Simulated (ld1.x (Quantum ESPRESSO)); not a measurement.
# Pseudopotential generation for Tc: RRKJ, PBE

Do these settings give a usable potential? It is generated, then checked for transferability, scattering, ghosts and hardness.

Program: ld1.x (Quantum ESPRESSO) 7.5. Reference atom: PBE, scalar-relativistic, spherical and spin-unpolarised. All values are calculated.

## (1) Starting point

The settings as typed:

```
element                        : technetium (Tc, Z = 43)
type                           : norm-conserving RRKJ (Kleinman–Bylander form)
frozen core                    : [Ar] 3d10
valence charge                 : 15
reference configuration        : 4s2 4p6 4d5 5s2 5p0
partial waves                  : 4s (bound): rc 1.00 bohr; 4p (bound): rc 1.80 bohr; 4d (bound): rc 1.30 bohr
occupied shells without a wave : 5s
local potential                : all-electron potential smoothed inside 0.95 bohr (lloc = -2)
core correction                : Bessel-smoothed model core inside 0.65 bohr
```

An earlier all-electron run gives the scale for the radii.

All-electron outer shells of the reference configuration (PBE, scalar-relativistic, ld1.x):

| shell | level (eV) | outermost node (bohr) | outermost maximum (bohr) |
| --- | --- | --- | --- |
| 3p | -415.98 | 0.16 | 0.36 |
| 3d | -249.88 | – | 0.31 |
| 4s | -73.38 | 0.50 | 0.95 |
| 4p | -45.34 | 0.51 | 1.03 |
| 4d | -6.66 | 0.50 | 1.27 |
| 5s | -5.04 | 1.28 | 2.72 |
| 5p | -1.40 | 1.45 | 3.67 |

## (2) Generating the potential

The input, Tc.in:

```
 &input
   title='Tc', zed=43., rel=1, dft='PBE', iswitch=3,
   config='[Kr] 4d5 5s2 5p0',
   nld=3, rlderiv=1.95, eminld=-7.0, emaxld=5.0, deld=0.02
 /
 &inputp
   pseudotype=2, tm=.false., rho0=0.001, lloc=-2, rcloc=0.95,
   nlcc=.true., new_core_ps=.true., rcore=0.65,
   file_pseudopw='Tc.UPF', file_wfcaegen='ae.wfc', file_wfcncgen='nc.wfc', file_beta='beta', file_chi='chi'
 /
3
4S  1  0   2.00   0.00  1.00  1.00  0.0
4P  2  1   6.00   0.00  1.80  1.80  0.0
4D  3  2   5.00   0.00  1.30  1.30  0.0
 &test
   configts(1)='4s2 4p6 4d5 5s2 5p0'
 /
```

Run with:

```console
$ ld1.x < Tc.in > Tc.out
```

What the program wrote to Tc.out (without the banner and most projector matrices):

```text
     Program LD1 v.7.5
     --------------------------- All-electron run ----------------------------

     Tc
     scalar relativistic calculation

     atomic number is 43.00
     dft =PBE   lsd =0 sic =0 latt =0  beta=0.20 tr2=1.0E-14
     Exchange-correlation= PBE
                           (   1   4   3   4   0   0   0)
     mesh =1231 r(mesh) = 100.86670 a.u. xmin = -7.00 dx = 0.01250
     1 Ry =  13.60569312 eV, c = 137.03599908

     n l     nl                  e(Ry)          e(Ha)          e(eV)
     1 0     1S 1( 2.00)     -1533.8247      -766.9124    -20868.7484
     2 0     2S 1( 2.00)      -218.8342      -109.4171     -2977.3903
     2 1     2P 1( 6.00)      -195.8504       -97.9252     -2664.6804
     3 0     3S 1( 2.00)       -38.1192       -19.0596      -518.6378
     3 1     3P 1( 6.00)       -30.5742       -15.2871      -415.9830
     4 0     4S 1( 2.00)        -5.3933        -2.6966       -73.3789
     4 1     4P 1( 6.00)        -3.3326        -1.6663       -45.3425
     3 2     3D 1(10.00)       -18.3662        -9.1831      -249.8853
     4 2     4D 1( 5.00)        -0.4896        -0.2448        -6.6620
     5 0     5S 1( 2.00)        -0.3706        -0.1853        -5.0429
     5 1     5P 1( 0.00)        -0.1029        -0.0514        -1.3994

     final scf error:  3.4E-15 reached in  30 iterations

     Etot =   -8571.189731 Ry,   -4285.594865 Ha, -116616.977176 eV

     Ekin =    8850.475970 Ry,    4425.237985 Ha,  120416.860039 eV
     Encl =  -20656.530526 Ry,  -10328.265263 Ha, -281046.415320 eV
     Eh   =    3491.280887 Ry,    1745.640443 Ha,   47501.296354 eV
     Exc  =    -256.416062 Ry,    -128.208031 Ha,   -3488.718250 eV

     normalization and overlap integrals

     s(1S/1S) =  1.000000  <r> =   0.0343  <r2> =    0.0016  r(max) =   0.0224
     s(2S/2S) =  1.000000  <r> =   0.1496  <r2> =    0.0264  r(max) =   0.1257
     s(2P/2P) =  1.000000  <r> =   0.1304  <r2> =    0.0208  r(max) =   0.1004
     s(3S/3S) =  1.000000  <r> =   0.4154  <r2> =    0.1976  r(max) =   0.3730
     s(3P/3P) =  1.000000  <r> =   0.4163  <r2> =    0.2016  r(max) =   0.3638
     s(4S/4S) =  1.000000  <r> =   1.0575  <r2> =    1.2673  r(max) =   0.9525
     s(4P/4P) =  1.000000  <r> =   1.1723  <r2> =    1.5755  r(max) =   1.0266
     s(3D/3D) =  1.000000  <r> =   0.3990  <r2> =    0.1910  r(max) =   0.3131
     s(4D/4D) =  1.000000  <r> =   1.7230  <r2> =    3.6611  r(max) =   1.2697
     s(5S/5S) =  1.000000  <r> =   3.3005  <r2> =   12.5253  r(max) =   2.7218
     s(5P/5P) =  1.000000  <r> =   4.7768  <r2> =   26.9781  r(max) =   3.6741

     ------------------------ End of All-electron run ------------------------

     --------------------- Generating NC pseudopotential ---------------------

      Generating local potential from pseudized AE potential:
      Matching radius rcloc =   0.9500
      Enforcing V''(0)=0 (lloc=-2)

      Local pseudo, rcloc= 0.941 Estimated cut-off energy=    34.18 Ry

      Computing core charge for nlcc:

       r > 0.65 : true rho core
      Core charge pseudized with two Bessel functions
      Integrated core pseudo-charge :  19.68

      Wfc   4S  rcut= 0.989  Estimated cut-off energy=       46.38 Ry
      Using 4 Bessel functions for this wfc, rho(0) = 0.001
      This function has    0 nodes for 0 < r <    0.989

      Wfc   4P  rcut= 1.802  Estimated cut-off energy=       56.58 Ry
      This function has    0 nodes for 0 < r <    1.802

      Wfc   4D  rcut= 1.302  Estimated cut-off energy=      135.62 Ry
      This function has    0 nodes for 0 < r <    1.302

     ------------------- End of pseudopotential generation -------------------

     [... the all-electron block is printed once more ...]


     Computing logarithmic derivative in   1.95437
     Computing logarithmic derivative in   1.95437
     Computing the partial wave expansion
     R is outside the sphere for l=    0 j= 0.00
     R is outside the sphere for l=    1 j= 0.00
     R is outside the sphere for l=    2 j= 0.00

     ---------------------- Testing the pseudopotential ----------------------

     Tc
     scalar relativistic calculation

     atomic number is 43.00   valence charge is 15.00
     dft =PBE   lsd =0 sic =0 latt =0  beta=0.20 tr2=1.0E-14
     mesh =1231 r(mesh) = 100.86670 xmin = -7.00 dx = 0.01250

     n l     nl             e AE (Ry)        e PS (Ry)    De AE-PS (Ry)
     1 0     4S   1( 2.00)       -5.39325       -5.39334        0.00008
     2 1     4P   1( 6.00)       -3.33261       -3.33261       -0.00000
     3 2     4D   1( 5.00)       -0.48964       -0.48964       -0.00000
     2 0     5S   1( 2.00)       -0.37064       -0.38323        0.01258  !
     3 1     5P   1( 0.00)       -0.10285       -0.10678        0.00393

     eps = 3.5E-15  iter = 12

     Etot =   -8571.189731 Ry,   -4285.594865 Ha, -116616.977176 eV
     Etotps =  -238.691820 Ry,    -119.345910 Ha,   -3247.567659 eV

     Ekin =      54.473412 Ry,      27.236706 Ha,     741.148529 eV
     Encl =    -354.097204 Ry,    -177.048602 Ha,   -4817.737889 eV
     Ehrt =     132.758887 Ry,      66.379444 Ha,    1806.276678 eV
     Ecxc =     -96.771314 Ry,     -48.385657 Ha,   -1316.640807 eV
     (Ecc =     -76.256090 Ry,     -38.128045 Ha,   -1037.516956 eV)
     Epseu=      24.944398 Ry,      12.472199 Ha,     339.385830 eV

     ---------------------- End of pseudopotential test ----------------------
```

Run time: 3.3 s. Hardware: 1 thread, shared host. (Generation and the later configuration tests together.)

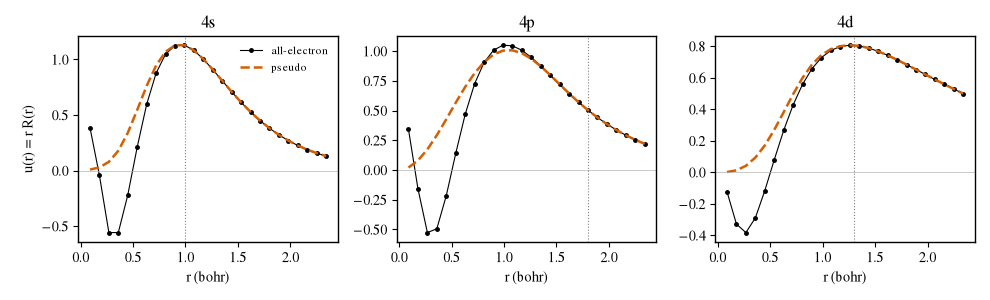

Bound waves of the atom and their pseudo partners (4s, 4p, 4d), with the matching radii dotted. The curves join 26 sampled radii, too few to resolve the innermost nodes.

(Continued in part 2 of 2.)
